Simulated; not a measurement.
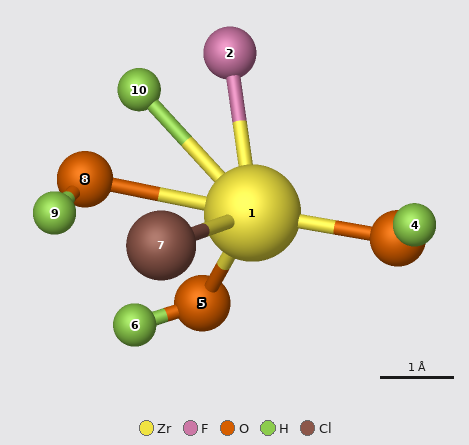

The structure as given in the input (ball-and-stick view, seen at a tilt; atoms are numbered from 1 in the order of the input). Sticks mark near contacts. Bond lengths as drawn: Cl–Zr 2.52 Å, F–Zr 2.33 Å, H–O 1.01 Å, H–Zr 2.36 Å and O–Zr 2.07 to 2.37 Å.

## Geometry relaxation, with input and output: ZrH4ClO3F (part 1 of 2)

The run: geometry relaxation of ZrH4ClO3F. Method and program: RKS PBE0/def2-SVP.

The input holds or restrains some coordinates. It belongs to a series of runs on one base structure; here: pulled along the bonds that form and break, towards end B. Figures and captions count atoms from 1; the log counts them from 0 in places.

## Input file
```yaml
crystal:
  periodic: [false, false, false]
  atoms:
    - { symbol: Zr, position_ang: [0.0, 0.0, 0.0] }
    - { symbol: F, position_ang: [0.0, 0.0, 2.33] }
    - { symbol: O, position_ang: [1.952, 0.0, -0.6893] }
    - { symbol: H, position_ang: [2.2684, -0.9521, -0.806] }
    - { symbol: O, position_ang: [-0.975, 1.6891, -0.6893] }
    - { symbol: H, position_ang: [-1.9328, 1.4584, -0.9117] }
    - { symbol: Cl, position_ang: [-1.1869, -2.0563, -0.8392] }
    - { symbol: O, position_ang: [-2.213, -0.4014, 0.7473] }
    - { symbol: H, position_ang: [-2.6549, -1.0797, 0.1434] }
    - { symbol: H, position_ang: [-1.304, -0.2365, 1.9476] }
basis:
  gaussian: { orbitals: def2-SVP }
hamiltonian:
  xc: pbe0
relax:
  f_tol: 0.15
  max_steps: 25
  restrain:
    - { distance: [0, 7], at: 2.07, k: 30.0 }
    - { distance: [9, 1], at: 0.92, k: 30.0 }
    - { distance: [0, 1], at: 3.18, k: 30.0 }
    - { distance: [9, 7], at: 2.21, k: 30.0 }
```

Run as:
```bash
dft run input.yaml --threads 4 --pin off --max-ram 5120MiB --backend cpu --events-out ev --progress --plain --runs-dir out
```

## Log
```
The last accepted step is kept in [file] (removed where the run ends without a failure and the disk answers)
Engine: dft, aarch64-unknown-linux-gnu
Functional definition: PBE0
  parameter a = 0.25
  parameter kappa = 0.804
  parameter beta = 0.06672455060314922
  exchange = (1 - a)*pbe_x(kappa = kappa, mu = beta*pi^2/3) + a*exact_x
  correlation = pbe_c(beta = beta)
1303 factors; integrals over basis functions are off by at most 3.8e-4 eV
mean field evaluation 1: about -22690.0627 eV, gradient 9.1e1 eV
mean field evaluation 2: about -22416.4657 eV, gradient 3.4e2 eV
mean field evaluation 4: about -22704.9455 eV, gradient 2.3e1 eV
mean field evaluation 8: about -22705.9227 eV, gradient 2.8e-1 eV
mean field evaluation 16: about -22705.9795 eV, gradient 1.5e-4 eV
mean field -22705.97945464 eV, -834.4293542924 hartree, gradient 3.1e-5 eV, S^2 0.000000; 0 other end points of the search recorded, 0 dependent functions left out
the calculation of the forces begins
reference -22705.97952050 eV, -834.4293567126 hartree; 33, 33 occupied and 92, 92 virtual orbitals, 1303 factors
relax step   1: F+E_penalty+E_count = -22705.97945464 eV  Δ(F+E_penalty+E_count) = +0.000e0 eV  max|allowed force component| = 3.007e0 eV/Å  E_restraint = 22.60496426 eV  max|allowed force component, restraints' pulls added| = 2.550e1 eV/Å  Δτ_max = 0.0000 Å  (31 SCF iters, accepted)
  distance Zr 0 - O 7 = 2.3700 Å
  distance H 9 - F 1 = 1.3793 Å
  distance Zr 0 - F 1 = 2.3300 Å
  distance H 9 - O 7 = 1.5147 Å
these checks for a lower state are left out or cut short: starts, cluster_reference, orbital_swaps, neighbouring_geometries, increment
1303 factors; integrals over basis functions are off by at most 5.9e-4 eV
mean field -22706.40914733 eV, -834.4451452076 hartree, gradient 9.5e-6 eV, S^2 0.000000; 0 other end points of the search recorded, 0 dependent functions left out
[... from here on the field's lines of each further geometry are left out, up to the last ...]
relax step   2: F+E_penalty+E_count = -22706.40914733 eV  Δ(F+E_penalty+E_count) = -4.297e-1 eV  max|allowed force component| = 3.822e0 eV/Å  E_restraint = 8.68840485 eV  max|allowed force component, restraints' pulls added| = 1.693e1 eV/Å  Δτ_max = 0.1950 Å  (40 SCF iters, accepted)
relax step   3: F+E_penalty+E_count = -22706.95966516 eV  Δ(F+E_penalty+E_count) = -5.505e-1 eV  max|allowed force component| = 2.154e0 eV/Å  E_restraint = 2.07737880 eV  max|allowed force component, restraints' pulls added| = 7.235e0 eV/Å  Δτ_max = 0.1948 Å  (39 SCF iters, accepted)
relax step   4: F+E_penalty+E_count = -22707.64100365 eV  Δ(F+E_penalty+E_count) = -6.813e-1 eV  max|allowed force component| = 1.726e0 eV/Å  E_restraint = 0.13976175 eV  max|allowed force component, restraints' pulls added| = 2.571e0 eV/Å  Δτ_max = 0.1950 Å  (33 SCF iters, accepted)
relax step   5: F+E_penalty+E_count = -22708.19186513 eV  Δ(F+E_penalty+E_count) = -5.509e-1 eV  max|allowed force component| = 1.426e0 eV/Å  E_restraint = 0.02214281 eV  max|allowed force component, restraints' pulls added| = 1.426e0 eV/Å  Δτ_max = 0.1947 Å  (32 SCF iters, accepted)
relax step   6: F+E_penalty+E_count = -22708.53214629 eV  Δ(F+E_penalty+E_count) = -3.403e-1 eV  max|allowed force component| = 1.526e0 eV/Å  E_restraint = 0.01946720 eV  max|allowed force component, restraints' pulls added| = 1.526e0 eV/Å  Δτ_max = 0.2000 Å  (32 SCF iters, accepted)
relax step   7: F+E_penalty+E_count = -22708.80986545 eV  Δ(F+E_penalty+E_count) = -2.777e-1 eV  max|allowed force component| = 1.668e0 eV/Å  E_restraint = 0.01770190 eV  max|allowed force component, restraints' pulls added| = 1.668e0 eV/Å  Δτ_max = 0.1992 Å  (32 SCF iters, accepted)
relax step   8: F+E_penalty+E_count = -22709.03386663 eV  Δ(F+E_penalty+E_count) = -2.240e-1 eV  max|allowed force component| = 1.313e0 eV/Å  E_restraint = 0.02082036 eV  max|allowed force component, restraints' pulls added| = 1.313e0 eV/Å  Δτ_max = 0.1997 Å  (31 SCF iters, accepted)
relax step   9: F+E_penalty+E_count = -22709.19823758 eV  Δ(F+E_penalty+E_count) = -1.644e-1 eV  max|allowed force component| = 1.091e0 eV/Å  E_restraint = 0.02336857 eV  max|allowed force component, restraints' pulls added| = 7.632e-1 eV/Å  Δτ_max = 0.1985 Å  (31 SCF iters, accepted)
relax step  10: F+E_penalty+E_count = -22709.30242264 eV  Δ(F+E_penalty+E_count) = -1.042e-1 eV  max|allowed force component| = 9.253e-1 eV/Å  E_restraint = 0.02213328 eV  max|allowed force component, restraints' pulls added| = 4.184e-1 eV/Å  Δτ_max = 0.1999 Å  (30 SCF iters, accepted)
relax step  11: F+E_penalty+E_count = -22709.37872261 eV  Δ(F+E_penalty+E_count) = -7.630e-2 eV  max|allowed force component| = 9.751e-1 eV/Å  E_restraint = 0.02530204 eV  max|allowed force component, restraints' pulls added| = 3.712e-1 eV/Å  Δτ_max = 0.2000 Å  (30 SCF iters, accepted)
relax step  12: F+E_penalty+E_count = -22709.40040886 eV  Δ(F+E_penalty+E_count) = -2.169e-2 eV  max|allowed force component| = 1.090e0 eV/Å  E_restraint = 0.04008640 eV  max|allowed force component, restraints' pulls added| = 1.960e0 eV/Å  Δτ_max = 0.1963 Å  (30 SCF iters, accepted)
relax step  13: F+E_penalty+E_count = -22709.50303473 eV  Δ(F+E_penalty+E_count) = -1.026e-1 eV  max|allowed force component| = 1.039e0 eV/Å  E_restraint = 0.03248737 eV  max|allowed force component, restraints' pulls added| = 2.355e-1 eV/Å  Δτ_max = 0.1998 Å  (30 SCF iters, accepted)
relax step  14: F+E_penalty+E_count = -22709.55315389 eV  Δ(F+E_penalty+E_count) = -5.012e-2 eV  max|allowed force component| = 1.110e0 eV/Å  E_restraint = 0.03183396 eV  max|allowed force component, restraints' pulls added| = 1.505e-1 eV/Å  Δτ_max = 0.2000 Å  (30 SCF iters, accepted)
relax step  15: F+E_penalty+E_count = -22709.52555125 eV  Δ(F+E_penalty+E_count) = +2.760e-2 eV  max|allowed force component| = 1.796e0 eV/Å  E_restraint = 0.03246733 eV  max|allowed force component, restraints' pulls added| = 1.796e0 eV/Å  Δτ_max = 0.1940 Å  (31 SCF iters, rejected (line search))
relax step  16: F+E_penalty+E_count = -22709.57095848 eV  Δ(F+E_penalty+E_count) = -1.780e-2 eV  max|allowed force component| = 1.120e0 eV/Å  E_restraint = 0.03231361 eV  max|allowed force component, restraints' pulls added| = 9.547e-2 eV/Å  Δτ_max = 0.0968 Å  (30 SCF iters, accepted)
relax step  17: F+E_penalty+E_count = -22709.57229977 eV  Δ(F+E_penalty+E_count) = -1.341e-3 eV  max|allowed force component| = 1.132e0 eV/Å  E_restraint = 0.03095994 eV  max|allowed force component, restraints' pulls added| = 7.861e-1 eV/Å  Δτ_max = 0.0972 Å  (30 SCF iters, accepted)
relax step  18: F+E_penalty+E_count = -22709.57630732 eV  Δ(F+E_penalty+E_count) = -4.008e-3 eV  max|allowed force component| = 1.074e0 eV/Å  E_restraint = 0.03069599 eV  max|allowed force component, restraints' pulls added| = 1.613e-1 eV/Å  Δτ_max = 0.1500 Å  (29 SCF iters, accepted)
relax step  19: F+E_penalty+E_count = -22709.44345403 eV  Δ(F+E_penalty+E_count) = +1.329e-1 eV  max|allowed force component| = 2.810e0 eV/Å  E_restraint = 0.12320439 eV  max|allowed force component, restraints' pulls added| = 4.849e0 eV/Å  Δτ_max = 0.1946 Å  (36 SCF iters, rejected (line search))
the calculation of the forces begins
reference -22709.58302846 eV, -834.5617831875 hartree; 33, 33 occupied and 92, 92 virtual orbitals, 1301 factors
relax step  20: F+E_penalty+E_count = -22709.58295795 eV  Δ(F+E_penalty+E_count) = -6.651e-3 eV  max|allowed force component| = 1.093e0 eV/Å  E_restraint = 0.02943174 eV  max|allowed force component, restraints' pulls added| = 4.334e-2 eV/Å  Δτ_max = 0.0907 Å  (31 SCF iters, accepted)
  distance Zr 0 - O 7 = 2.0281 Å
  distance H 9 - F 1 = 0.9259 Å
  distance Zr 0 - F 1 = 3.1754 Å
  distance H 9 - O 7 = 2.1978 Å
1301 factors; integrals over basis functions are off by at most 1.0e-3 eV
mean field evaluation 160: about -22708.1643 eV, gradient 2.4e1 eV
```

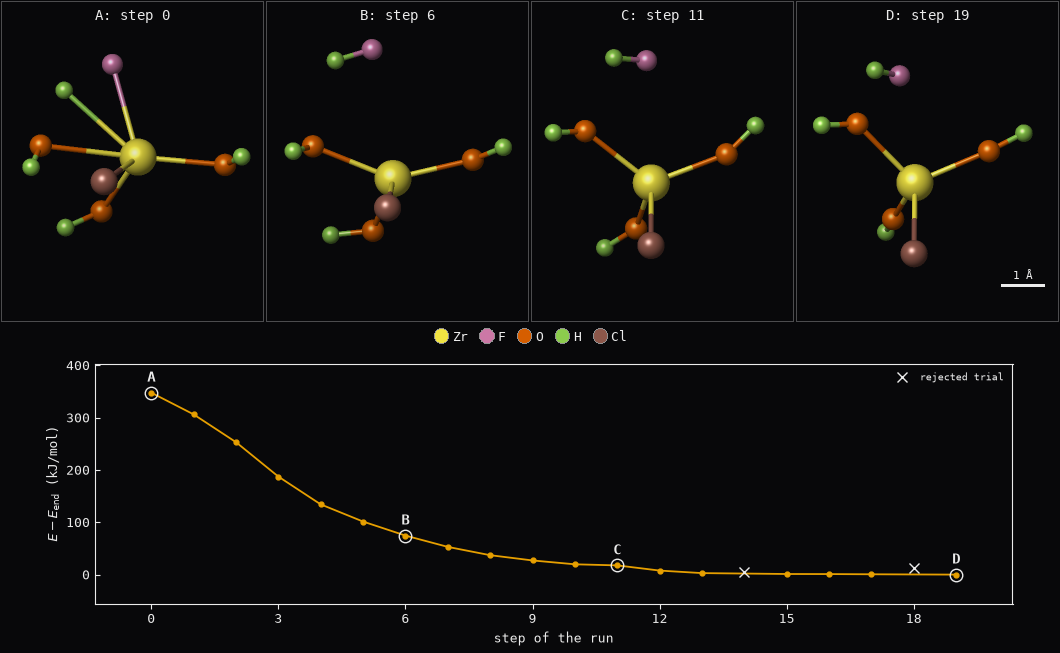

Frames of the restrained relaxation (ball-and-stick view, seen at a tilt) above the curves, on which the letters mark them (the first geometry is step 0 here and step 1 in the log).

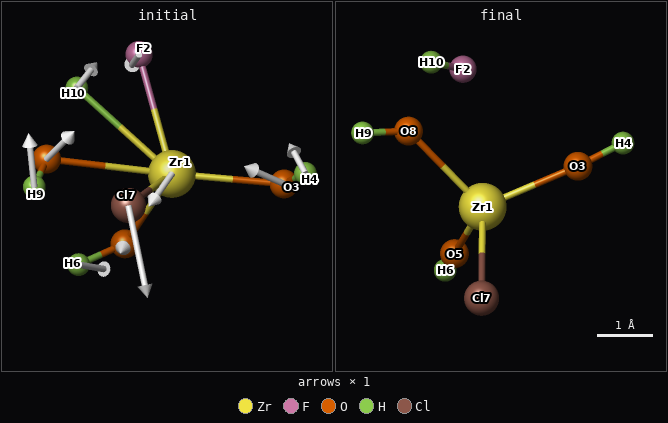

Before (left) and after (right) the restrained relaxation, at one scale (ball-and-stick view, seen at a tilt). The white arrows give the displacements, at true length. The atom that moves furthest after the best rigid fit is Cl7 (1.74 Å). By element the largest moves are Cl 1.74 Å, H 1.08 Å, O 1.04 Å, Zr 0.97 Å, F 0.83 Å. Distances before and after: Zr1–F2 2.330 → 3.175 Å, Zr1–H10 2.356 → 3.058 Å, F2–H10 1.379 → 0.926 Å, Zr1–O8 2.370 → 2.028 Å. New bonds form: F2–H10 (1.38 → 0.93 Å). Bonds break: Zr1–F2 (2.33 → 3.18 Å), Zr1–H10 (2.36 → 3.06 Å). Among the angles that change: Zr1–O5–H6 109.5° → 169.6°, O3–Zr1–O8 170.2° → 111.0°, Zr1–O3–H4 109.5° → 167.6°. After 19 geometry steps the energy has fallen by 347.7 kJ/mol. Largest force component: 3 eV/Å at the start, 1.1 eV/Å at the end. The line search rejected the trial steps at points 14, 18 (counted from 0) and went back. (Atoms are counted from 1 in the order of the input.)

```
mean field -22709.58295795 eV, -834.5617805966 hartree, gradient 2.5e-5 eV, S^2 0.000000; 1 other end points of the search recorded, 0 dependent functions left out
the calculation of the forces begins
reference -22709.58302846 eV, -834.5617831875 hartree; 33, 33 occupied and 92, 92 virtual orbitals, 1301 factors
Total energy: -22709.58302846 eV, -834.5617831875 hartree
Atom 0 at    -0.622615    -0.443727    -0.589139 Å, force    -0.613710    -0.456191     1.093102 eV/Å
Atom 1 at    -0.175147     0.833821     2.283283 Å, force     0.090994     0.067687    -0.162724 eV/Å
Atom 2 at     1.241062    -0.700446    -0.291834 Å, force    -0.030165     0.000434    -0.002989 eV/Å
Atom 3 at     2.163108    -0.649670    -0.041837 Å, force    -0.003069     0.005924     0.000682 eV/Å
Atom 4 at    -1.097105     1.362468    -0.951118 Å, force    -0.004599     0.032171    -0.006347 eV/Å
Atom 5 at    -1.211947     2.309752    -1.018212 Å, force     0.001552     0.001083     0.001883 eV/Å
Atom 6 at    -1.226804    -1.682302    -2.522579 Å, force    -0.004172     0.000286    -0.001617 eV/Å
Atom 7 at    -1.713594    -1.203302     0.942502 Å, force     0.807257     0.694916    -0.731355 eV/Å
Atom 8 at    -2.597926    -1.570917     1.019515 Å, force     0.022119     0.006271     0.013177 eV/Å
Atom 9 at    -0.805233     0.165823     2.402221 Å, force    -0.266208    -0.352579    -0.203813 eV/Å
Dipole moment:    -0.033599     0.285953     0.357952 e Å
```

## Trajectory as extended XYZ (Å, eV, eV/Å), 20 frames, from step=1 to step=20
```
10
Properties=species:S:1:pos:R:3:forces:R:3 step=1 energy=-22705.97946
Zr    0.0000    0.0000    0.0000   -2.5545   1.4362  -0.2693
F     0.0000    0.0000    2.3300   -2.6312  -0.4052  -3.0067
O     1.9520    0.0000   -0.6893   -2.0155  -2.2388   0.7525
H     2.2684   -0.9521   -0.8060   -0.1969   1.8547   0.0817
O    -0.9750    1.6891   -0.6893    0.3291  -2.8572   0.2066
H    -1.9328    1.4584   -0.9117    1.7111   0.5054   0.7109
Cl   -1.1869   -2.0563   -0.8392    2.2413  -0.3549  -1.3225
O    -2.2130   -0.4014    0.7473    2.0463   2.0281   1.8971
H    -2.6549   -1.0797    0.1434    1.1192   0.6855   2.1228
H    -1.3040   -0.2365    1.9476   -0.0488  -0.6537  -1.1732
10
Properties=species:S:1:pos:R:3:forces:R:3 step=2 energy=-22706.40915
Zr   -0.0957   -0.0072   -0.1697   -1.6674   0.4753   0.9450
F    -0.0877   -0.0151    2.4797   -3.8215  -0.6866  -3.1190
O     1.9185   -0.0176   -0.6797   -2.0597  -1.6046   0.4540
H     2.2689   -0.9392   -0.8059   -0.0797   1.2917   0.1190
O    -0.9702    1.6692   -0.6937    0.1202  -1.4279  -0.5629
H    -1.9205    1.4636   -0.9046    0.9796   0.4774   0.5961
Cl   -1.1592   -2.0672   -0.8623    1.9345  -1.0052  -1.7152
O    -2.1898   -0.3608    0.6416    1.5547   1.4863   1.1603
H    -2.6500   -1.0865    0.1562    0.6328   0.7044   1.3392
H    -1.1606   -0.2178    2.0712    2.4066   0.2892   0.7836
10
Properties=species:S:1:pos:R:3:forces:R:3 step=3 energy=-22706.95966
Zr   -0.1706   -0.0163   -0.2894   -0.5789  -0.3867   1.3708
F    -0.1639   -0.0323    2.5868   -0.6456  -0.1275  -1.4326
O     1.8814   -0.0352   -0.6752   -2.1542  -1.0044   0.3722
H     2.2697   -0.9260   -0.8035    0.0484   0.7572   0.1090
O    -0.9684    1.6601   -0.7122   -0.0500  -0.0296  -0.9685
H    -1.9146    1.4718   -0.8962    0.3342   0.4683   0.4719
Cl   -1.1294   -2.0925   -0.8965    1.5094  -1.5500  -1.8480
O    -2.1701   -0.3281    0.5368    1.3903   1.6633   0.9553
H    -2.6485   -1.0812    0.1658    0.2105   0.2055   0.6566
H    -1.0320   -0.1988    2.2164   -0.0642   0.0037   0.3133
```

Cost: the PBE0/def2-SVP relaxation behind this (10 atoms in its input) took 61 s of wall time on 4 threads of Arm Neoverse V1, with a peak memory of 0.33 GiB. The host was shared with other jobs. The program was a development build.
